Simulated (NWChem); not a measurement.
## Run report: CH$_{4}$F$_{2}$NSi (charge +1), single-point calculation (part 1 of 2)

The run: single-point calculation of CH$_{4}$F$_{2}$NSi, charge +1. Method and program: HF/def2-SVP, RHF (NWChem 7.3.0).

The geometry is that of the parent species in another charge or spin state. The geometry comes from this level: PBE0-D4/def2-TZVP.

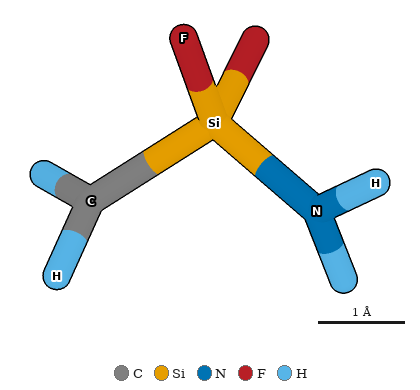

*The structure as given in the input (stick view, seen at a tilt).*

**Results in brief**

```json
{"quantity": "outcome", "value": "converged"}
{"quantity": "total energy", "value": "−581.914265 hartree"}
{"quantity": "basis functions", "value": "94"}
{"quantity": "HOMO", "value": "−16.91 eV"}
{"quantity": "LUMO", "value": "−8.18 eV"}
{"quantity": "hardware", "value": "1 thread of Intel Xeon (Granite Rapids), 16 GiB of memory available, shared host"}
{"quantity": "wall time", "value": "11 s"}
{"quantity": "peak memory", "value": "0.097 GiB"}
```

**Input**
```
START run
memory 2200 mb
charge 1

GEOMETRY units angstrom noautosym nocenter noautoz
  load format xyz run.xyz
END

BASIS spherical bse
  * library def2-SVP
END

SCF
  thresh 1e-08
  maxiter 80
  print medium
END

TASK scf energy
```

**File run.xyz**
```
9

C     -0.763100     1.160900    -0.667300
Si     0.513100    -0.062600    -0.222300
N      0.040900    -1.027100     1.079700
F      0.867500    -0.865400    -1.552600
F      1.891100     0.605000     0.209000
H     -1.341000     1.694200     0.079700
H     -0.975600     1.430100    -1.696400
H     -0.863600    -1.465700     1.112900
H      0.719500    -1.515700     1.640200
```

Launched with:
```bash
nwchem run.nw > run.out
```

**Output**
```
Northwest Computational Chemistry Package (NWChem) 7.3.0
             --------------------------------------------------------

           Job information
           ---------------

    nwchem branch   = 7.3.0
    use scalapack   = T
    input           = run.nw
    prefix          = run.
    data base       = ./run.db
    status          = startup
    nproc           =        1

           Memory information
           ------------------

    heap     =     72089600 doubles =      550.0 Mbytes
    stack    =     72089597 doubles =      550.0 Mbytes
    global   =    144179200 doubles =     1100.0 Mbytes (distinct from heap & stack)
    total    =    288358397 doubles =     2200.0 Mbytes
    verify   = yes
    hardfail = no

           Directory information
           ---------------------

  0 permanent = .
  0 scratch   = .

                                NWChem Input Module
                                -------------------

 Scaling coordinates for geometry "geometry" by  1.889725989
 (inverse scale =  0.529177249)

                             Geometry "geometry" -> ""
                             -------------------------

 Output coordinates in angstroms (scale by  1.889725989 to convert to a.u.)

  No.       Tag          Charge          X              Y              Z
 ---- ---------------- ---------- -------------- -------------- --------------
    1 C                    6.0000    -0.76310000     1.16090000    -0.66730000
    2 Si                  14.0000     0.51310000    -0.06260000    -0.22230000
    3 N                    7.0000     0.04090000    -1.02710000     1.07970000
    4 F                    9.0000     0.86750000    -0.86540000    -1.55260000
    5 F                    9.0000     1.89110000     0.60500000     0.20900000
    6 H                    1.0000    -1.34100000     1.69420000     0.07970000
    7 H                    1.0000    -0.97560000     1.43010000    -1.69640000
    8 H                    1.0000    -0.86360000    -1.46570000     1.11290000
    9 H                    1.0000     0.71950000    -1.51570000     1.64020000

      Atomic Mass
      -----------

      C                 12.000000
      Si                27.976930
      N                 14.003070
      F                 18.998400
      H                  1.007825

 Effective nuclear repulsion energy (a.u.)     250.6697295989

            Nuclear Dipole moment (a.u.)
            ----------------------------
        X                 Y               Z
 ---------------- ---------------- ----------------
    47.7303210744    -6.2387413787   -19.8687680165

            XYZ format geometry
            -------------------
     9
 geometry
 C                    -0.76310000     1.16090000    -0.66730000
 Si                    0.51310000    -0.06260000    -0.22230000
 N                     0.04090000    -1.02710000     1.07970000
 F                     0.86750000    -0.86540000    -1.55260000
 F                     1.89110000     0.60500000     0.20900000
 H                    -1.34100000     1.69420000     0.07970000
 H                    -0.97560000     1.43010000    -1.69640000
 H                    -0.86360000    -1.46570000     1.11290000
 H                     0.71950000    -1.51570000     1.64020000

 ==============================================================================
                                internuclear distances
 ------------------------------------------------------------------------------
       center one      |      center two      | atomic units |  angstroms
 ------------------------------------------------------------------------------
    2 Si               |   1 C                |     3.44514  |     1.82309
    3 N                |   2 Si               |     3.18935  |     1.68773
    4 F                |   2 Si               |     3.01160  |     1.59367
    5 F                |   2 Si               |     3.00615  |     1.59078
    6 H                |   1 C                |     2.04962  |     1.08461
    7 H                |   1 C                |     2.04987  |     1.08474
    8 H                |   3 N                |     1.90065  |     1.00578
    9 H                |   3 N                |     1.90233  |     1.00667
 ------------------------------------------------------------------------------
                         number of included internuclear distances:          8
 ==============================================================================

 ==============================================================================
                                 internuclear angles
 ------------------------------------------------------------------------------
        center 1       |       center 2       |       center 3       |  degrees
 ------------------------------------------------------------------------------
    2 Si               |   1 C                |   6 H                |   122.33
    2 Si               |   1 C                |   7 H                |   122.36
    6 H                |   1 C                |   7 H                |   115.28
    1 C                |   2 Si               |   3 N                |   112.08
    1 C                |   2 Si               |   4 F                |   106.86
    1 C                |   2 Si               |   5 F                |   113.01
    3 N                |   2 Si               |   4 F                |   114.73
    3 N                |   2 Si               |   5 F                |   105.84
    4 F                |   2 Si               |   5 F                |   104.19
    2 Si               |   3 N                |   8 H                |   121.75
    2 Si               |   3 N                |   9 H                |   121.22
    8 H                |   3 N                |   9 H                |   112.10
 ------------------------------------------------------------------------------
                            number of included internuclear angles:         12
 ==============================================================================

 Summary of "ao basis" -> "" (spherical)
 ------------------------------------------------------------------------------
       Tag                 Description            Shells   Functions and Types
 ---------------- ------------------------------  ------  ---------------------
 *                          def2-SVP                  on all atoms

                      Basis "ao basis" -> "ao basis" (spherical)
                      -----
  [basis functions not shown]

 Summary of "ao basis" -> "ao basis" (spherical)
 ------------------------------------------------------------------------------
       Tag                 Description            Shells   Functions and Types
 ---------------- ------------------------------  ------  ---------------------
 C                          def2-SVP                 6       14   3s2p1d
 Si                         def2-SVP                 8       18   4s3p1d
 N                          def2-SVP                 6       14   3s2p1d
 F                          def2-SVP                 6       14   3s2p1d
 H                          def2-SVP                 3        5   2s1p

                                 NWChem SCF Module
                                 -----------------

  ao basis        = "ao basis"
  functions       =    94
  atoms           =     9
  closed shells   =    24
  open shells     =     0
  charge          =   1.00
  wavefunction    = RHF
  input vectors   = atomic
  output vectors  = ./run.movecs
  use symmetry    = F
  symmetry adapt  = F

 Summary of "ao basis" -> "ao basis" (spherical)
 ------------------------------------------------------------------------------
       Tag                 Description            Shells   Functions and Types
 ---------------- ------------------------------  ------  ---------------------
 C                          def2-SVP                 6       14   3s2p1d
 Si                         def2-SVP                 8       18   4s3p1d
 N                          def2-SVP                 6       14   3s2p1d
 F                          def2-SVP                 6       14   3s2p1d
 H                          def2-SVP                 3        5   2s1p

 Forming initial guess at       0.0s

      Superposition of Atomic Density Guess
      -------------------------------------

 Sum of atomic energies:        -581.18967522

 Renormalizing density from      49.00 to     48

      Non-variational initial energy
      ------------------------------

 Total energy =    -575.253568
 1-e energy   =   -1276.519398
 2-e energy   =     450.596100
 HOMO         =      -0.666035
 LUMO         =      -0.472581

 Starting SCF solution at       0.2s

 ----------------------------------------------
         Quadratically convergent ROHF

 Convergence threshold     :          1.000E-08
 Maximum no. of iterations :           80
 Final Fock-matrix accuracy:          1.000E-10
 ----------------------------------------------

              iter       energy          gnorm     gmax       time
             ----- ------------------- --------- --------- --------
                 1     -581.6663303089  2.17D+00  4.70D-01      0.6
                 2     -581.8976640650  4.20D-01  9.20D-02      1.5
                 3     -581.9141619398  2.86D-02  5.01D-03      2.7
                 4     -581.9142652815  5.58D-04  1.63D-04      4.4
                 5     -581.9142653836  3.73D-07  1.40D-07      7.7
                 6     -581.9142653836  4.12D-10  1.30D-10     10.4

       Final RHF  results
       ------------------

         Total SCF energy =   -581.914265383642
      One-electron energy =  -1295.228475141953
      Two-electron energy =    462.644480159394
 Nuclear repulsion energy =    250.669729598917

        Time for solution =     10.2s

             Final eigenvalues
             -----------------

              1
    1  -69.0774
    2  -26.4753
    3  -26.4704
    4  -15.7388
    5  -11.6585
    6   -6.4361
    7   -4.5493
    8   -4.5484
    9   -4.5472
   10   -1.7662
   11   -1.7427
   12   -1.3279
   13   -1.2543
   14   -0.9921
   15   -0.9483
   16   -0.9133
   17   -0.8956
   18   -0.8818
   19   -0.8500
   20   -0.8394
   21   -0.8298
   22   -0.8199
   23   -0.7856
   24   -0.6215
   25   -0.3006
   26   -0.0439
   27   -0.0131
   28    0.0185
   29    0.0544
   30    0.0693
   31    0.0912
   32    0.1099
   33    0.1500
   34    0.1929

                       ROHF Final Molecular Orbital Analysis
                       -------------------------------------

 Vector   12  Occ=2.000000D+00  E=-1.327875D+00
              MO Center=  2.0D-02, -9.8D-01,  9.6D-01, r^2= 1.1D+00
   Bfn.  Coefficient  Atom+Function         Bfn.  Coefficient  Atom+Function
  ----- ------------  ---------------      ----- ------------  ---------------
    34      0.499289  3 N  s                 33      0.257256  3 N  s
    35      0.254040  3 N  s                 85      0.177933  8 H  s
    90      0.173304  9 H  s                 17      0.162470  2 Si s

 Vector   13  Occ=2.000000D+00  E=-1.254300D+00
              MO Center= -7.5D-01,  1.1D+00, -6.1D-01, r^2= 1.4D+00
   Bfn.  Coefficient  Atom+Function         Bfn.  Coefficient  Atom+Function
  ----- ------------  ---------------      ----- ------------  ---------------
     2      0.548929  1 C  s                  1     -0.259189  1 C  s
    80      0.200293  7 H  s                  3      0.198955  1 C  s
    75      0.199852  6 H  s

 Vector   14  Occ=2.000000D+00  E=-9.921395D-01
              MO Center=  4.9D-01,  1.9D-01, -4.5D-01, r^2= 3.3D+00
   Bfn.  Coefficient  Atom+Function         Bfn.  Coefficient  Atom+Function
  ----- ------------  ---------------      ----- ------------  ---------------
    17      0.457898  2 Si s                 16      0.276367  2 Si s
    64      0.244345  5 F  px                52     -0.215595  4 F  pz
     4      0.194760  1 C  px                 5     -0.187306  1 C  py
    51     -0.165425  4 F  py

 Vector   15  Occ=2.000000D+00  E=-9.483336D-01
              MO Center= -7.7D-01,  1.2D+00, -7.1D-01, r^2= 1.7D+00
   Bfn.  Coefficient  Atom+Function         Bfn.  Coefficient  Atom+Function
  ----- ------------  ---------------      ----- ------------  ---------------
     6      0.459395  1 C  pz                80     -0.300101  7 H  s
    75      0.287710  6 H  s                  9      0.213781  1 C  pz

 Vector   16  Occ=2.000000D+00  E=-9.133216D-01
              MO Center=  7.1D-01,  2.4D-01, -3.0D-01, r^2= 3.1D+00
   Bfn.  Coefficient  Atom+Function         Bfn.  Coefficient  Atom+Function
  ----- ------------  ---------------      ----- ------------  ---------------
    65      0.334022  5 F  py                68     -0.220004  5 F  py
    50     -0.206952  4 F  px                22      0.200820  2 Si px
     5      0.190945  1 C  py                 4     -0.186778  1 C  px
    52     -0.179286  4 F  pz                64      0.157268  5 F  px
```
